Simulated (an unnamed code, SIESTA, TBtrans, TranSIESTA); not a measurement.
# Green-function transport: two Nb(100) faces with their outer planes 4.4 Å apart

A study of how the conductance of two Nb(100) faces with their outer planes 4.4 Å apart changes with the level of theory. The current runs along the third cell vector; the first and last atoms are layers of the leads.

Program: SIESTA 5.4.2, TranSIESTA 5.4.2, TBtrans 5.4.2 and the unnamed code. Level of theory: PBE, numerical atomic orbitals (DZP), PseudoDojo norm-conserving files converted to PSML; other levels are named step by step, in the first sound run; inputs show where later runs differ. Results are calculated unless marked as measured.

### 1. The structure

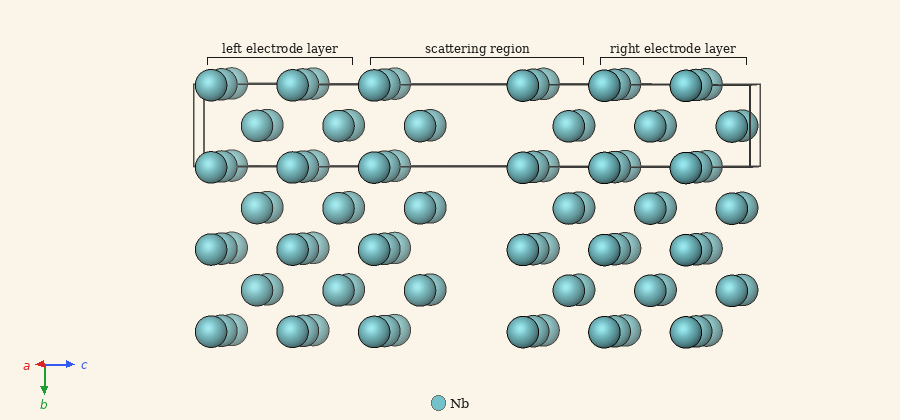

The cell as given, from the side, with the c axis across the page (niobium teal). 2×3×1 cells are drawn. Some periodic images of atoms are drawn too.

The cell holds 12 atoms: 12 Nb. Its edges and angles: a = 3.320 Å, b = 3.320 Å, c = 22.660 Å, α = 90.0°, β = 90.0°, γ = 90.0°. Regions: left electrode layer, 4 atoms (4 Nb); scattering region, 4 atoms (4 Nb); right electrode layer, 4 atoms (4 Nb). The structure's axis is c.

As a file:

```xyz
12
Lattice="3.3200 0.0000 0.0000 0.0000 3.3200 0.0000 0.0000 0.0000 22.6600" Properties=species:S:1:pos:R:3 pbc="T T T"
Nb    0.0000    0.0000    0.8300
Nb    1.6600    1.6600    2.4900
Nb    0.0000    0.0000    4.1500
Nb    1.6600    1.6600    5.8100
Nb    0.0000    0.0000    7.4700
Nb    1.6600    1.6600    9.1300
Nb    0.0000    0.0000   13.5300
Nb    1.6600    1.6600   15.1900
Nb    0.0000    0.0000   16.8500
Nb    1.6600    1.6600   18.5100
Nb    0.0000    0.0000   20.1700
Nb    1.6600    1.6600   21.8300
```

### 2. Bulk run of the lead

First the electrode alone: a periodic run of one principal layer, saved for the self-energies. Its Fermi level is the reference for all that follows.

File ELEC.fdf:

```
SystemLabel ELEC
NumberOfAtoms 4
NumberOfSpecies 1
%block ChemicalSpeciesLabel
  1 41 Nb
%endblock ChemicalSpeciesLabel
LatticeConstant 1.0 Ang
%block LatticeVectors
  3.320000 0.000000 0.000000
  0.000000 3.320000 0.000000
  0.000000 0.000000 6.640000
%endblock LatticeVectors
AtomicCoordinatesFormat Ang
%block AtomicCoordinatesAndAtomicSpecies
  0.000000 0.000000 0.830000 1
  1.660000 1.660000 2.490000 1
  0.000000 0.000000 4.150000 1
  1.660000 1.660000 5.810000 1
%endblock AtomicCoordinatesAndAtomicSpecies
XC.Functional GGA
XC.Authors PBE
PAO.BasisSize DZP
PAO.EnergyShift 0.01 Ry
PAO.SplitNorm 0.15
Mesh.Cutoff 300 Ry
ElectronicTemperature 300 K
Spin non-polarized
MaxSCFIterations 200
SCF.MustConverge true
SCF.DM.Tolerance 0.0001
SCF.H.Tolerance 0.001 eV
SCF.Mixer.Method Pulay
SCF.Mixer.Weight 0.05
SCF.Mixer.History 10
WriteMullikenPop 1
%block kgrid.MonkhorstPack
  8 0 0 0.0
  0 8 0 0.0
  0 0 14 0.0
%endblock kgrid.MonkhorstPack
Diag.ParallelOverK true
TS.HS.Save true
TS.DE.Save true
```

The run is started by

```
> OMP_NUM_THREADS=1 mpirun -n 4 siesta ELEC.fdf > dzp.lead.out
```

The log of the run:

```text
[set-up: chosen lines alone; mixer, timer, moment and ruler lines and repeats of a warning are left out throughout]
                           *  WELCOME TO SIESTA  *
reinit: Reading from file ELEC.fdf
reinit: System Label: ELEC
Semicore shell(s) with  8 electrons included in the valence for Nb
%block PAO.Basis                 # Define Basis set
# WARNING: This information might be incomplete!
Nb                    5                    # Species label, number of l-shells
 n=4   0   1                         # n, l, Nzeta
   3.051
   1.000
 n=5   0   2                         # n, l, Nzeta
   7.969      5.996
   1.000      1.000
 n=4   1   1                         # n, l, Nzeta
   3.497
   1.000
 n=5   1   1                         # n, l, Nzeta
   7.969
   1.000
 n=4   2   2                         # n, l, Nzeta
   6.142      4.248
   1.000      1.000
%endblock PAO.Basis
siesta: System type = bulk
initatomlists: Number of atoms, orbitals, and projectors:      4    76    72
redata: Spin configuration                          = none
redata: Mesh Cutoff                                 =   300.0000 Ry
redata: Max. number of SCF Iter                     =      200
Total number of electrons:    52.000000
siesta: k-grid: Number of k-points = 488
Attempting to read DM from file... Failed...
InitMesh: MESH = 36 x 36 x 72 = 93312
InitMesh: Mesh cutoff (required, used) =   300.000   324.961 Ry
[...]
iscf     Eharris(eV)        E_KS(eV)     FreeEng(eV)     dDmax    Ef(eV) dHmax(eV)
   scf:    1    -6754.070639    -6773.081475    -6773.093481  0.526254 -3.114716  5.686285
   scf:    2    -6774.182425    -6773.636657    -6773.648415  0.037986 -3.201738  5.223705
   scf:    3    -6778.350774    -6776.643032    -6776.654713  0.345090 -4.168446  0.108841
   scf:    4    -6776.640636    -6776.643887    -6776.656097  0.016405 -4.121318  0.179171
   scf:    5    -6776.647323    -6776.646011    -6776.658096  0.006923 -4.192911  0.007949
   scf:    6    -6776.646003    -6776.646008    -6776.658097  0.000390 -4.187787  0.004258
   scf:    7    -6776.646025    -6776.646017    -6776.658099  0.000296 -4.189107  0.000331
mix: Pulay -- inversion failed, > SVD [rank/size] 3 / 6
   scf:    8    -6776.646017    -6776.646017    -6776.658099  0.000004 -4.189087  0.000284
SCF Convergence by DM+H criterion
max |DM_out - DM_in|         :     0.0000039909
max |H_out - H_in|      (eV) :     0.0002842361
SCF cycle converged after 8 iterations
[...]
siesta: E_KS(eV) =            -6776.6460
[...]
Max    0.000000    constrained
[...]
siesta: Final energy (eV):
siesta:  Band Struct. =   -1416.635031
siesta:       Kinetic =    1967.028169
siesta:       Hartree =     814.526539
siesta:         Edftu =       0.000000
siesta:       Eso     =       0.000000
siesta:    Ext. field =       0.000000
siesta:         Exch. =   -1319.480680
siesta:         Corr. =     -99.450600
siesta:     Bulk bias =       0.000000
siesta:   Exch.-corr. =   -1418.931280
siesta:  Ion-electron =   -3940.577686
siesta:       Ion-ion =   -4198.691760
siesta:       Ekinion =       0.000000
siesta: D3 dispersion =       0.000000
siesta:         Total =   -6776.646017
siesta:         Fermi =      -4.189087
[...]
WARNING: BASIS_ENTHALPY and BASIS_HARRIS_ENTHALPY files are deprecated. They will be removed in future releases.
[...]
Mulliken Atomic Populations:
Atom #   charge [q] valence [e]  Species
     1     0.000000   13.000000  Nb
     2    -0.000000   13.000000  Nb
     3     0.000000   13.000000  Nb
     4    -0.000000   13.000000  Nb
--------------------
 Total     0.000000
[...]
Job completed
Job completed
```

Elapsed: 11 s, on 4 MPI ranks of Arm Neoverse V2, shared host; peak memory 0.72 GiB.

Numbers from this step:

```
free energy                                    : -6776.6581 eV
Fermi energy                                   : -4.189 eV
orbitals                                       : 76
largest coupling past the next principal layer : 0 eV
```

SIESTA lists orbital radii in bohr. The longest on the lead's atoms, 7.97 bohr, is 4.22 Å, so two such orbitals overlap up to 8.43 Å; the nearest atoms of layers two apart are 8.63 Å apart. The projectors of the pseudopotentials let the Hamiltonian reach a little farther than the overlap.

A principal layer may touch only the next one. The stored Hamiltonian has no element past the next layer.

(Part 1 of 4 ends here.)

[Logs are printed without paths, hosts, clocks, repeated set-up lines and the standing remarks that a program may print on its own settings, such as how far it seeks lower states.]

[Hosts, paths, dates, database ids (printed as entryN), source tags and the programs' standing remarks are cut or masked in the printed files.]

[The hand estimate by Mott's formula is printed only where it lies within 25 % of the full integral.]
